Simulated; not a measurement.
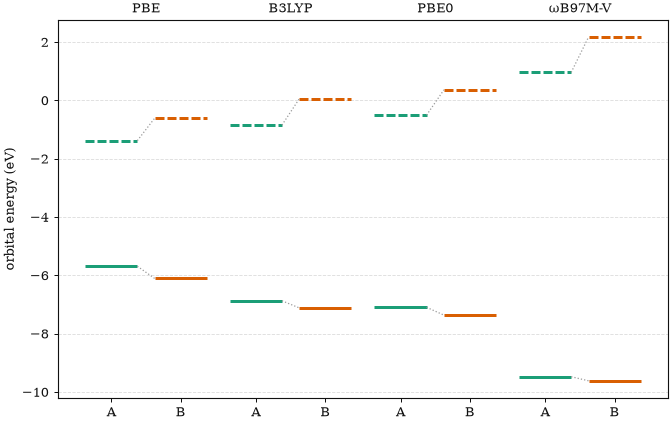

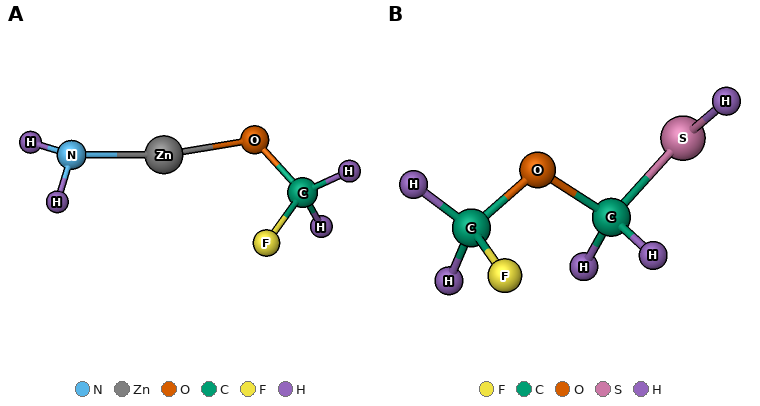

One change: A, CH₄FNOZn (SMILES [NH2][Zn][O]CF), becomes B, C₂H₅FOS (SMILES FCOCS). ZnNH₂ (bound through Zn) on O is replaced by CH₃S (bound through C). HOMO (solid) and LUMO (dashed) computed in def2-TZVPP at PBE0-D4/def2-TZVP geometries, both minima by their frequencies, gas phase. Empty levels above zero depend strongly on the basis.

Q: What does the change do to HOMO and LUMO?

A: PBE: the HOMO falls by 0.42 eV, the LUMO rises by 0.77 eV, and the separation goes from 4.31 to 5.50 eV. B3LYP: the HOMO falls by 0.25 eV, the LUMO rises by 0.90 eV, and the separation goes from 6.02 to 7.17 eV. PBE0: the HOMO falls by 0.27 eV, the LUMO rises by 0.87 eV, and the separation goes from 6.59 to 7.73 eV. ωB97M-V: the HOMO falls by 0.14 eV, the LUMO rises by 1.21 eV, and the separation goes from 10.43 to 11.79 eV.

Q: Do the functionals agree on the effect?

A: They agree on the direction for both levels; the HOMO shift lies between −0.42 and −0.14 eV and the LUMO shift between 0.77 and 1.21 eV, while the separations themselves differ by up to 6.3 eV between functionals.

Known limits of this run: one conformer of each flexible molecule.
